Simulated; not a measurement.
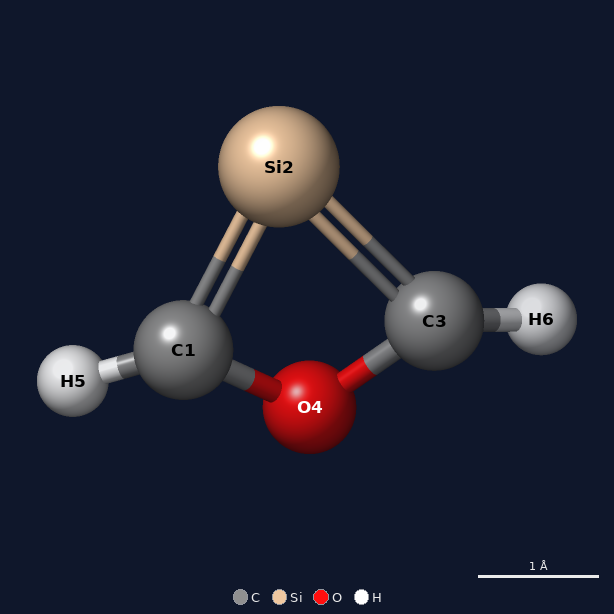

(Drawn from a calculation with the program.)

Orthographic view with a scale bar. Geometry: atoms displaced at random (about 0.1 Å) from a stationary point of GFN2-xTB.

Give an XYZ file in the frame of the picture: x to the right, y up, z towards the viewer, origin at the mean of the atomic positions.

```xyz
6
C2H2OSi
C   -1.00  -0.22   0.33
Si  -0.20   1.32   0.67
C    1.10   0.03   0.05
O    0.05  -0.69  -0.38
H   -1.93  -0.47  -0.02
H    1.99   0.04  -0.66
```

Time and hardware: the CCSD(T)/def2-TZVPP run behind this (6 atoms in its input) took 91 s (wall time) on 4 threads (processor not recorded). The program was a development build.
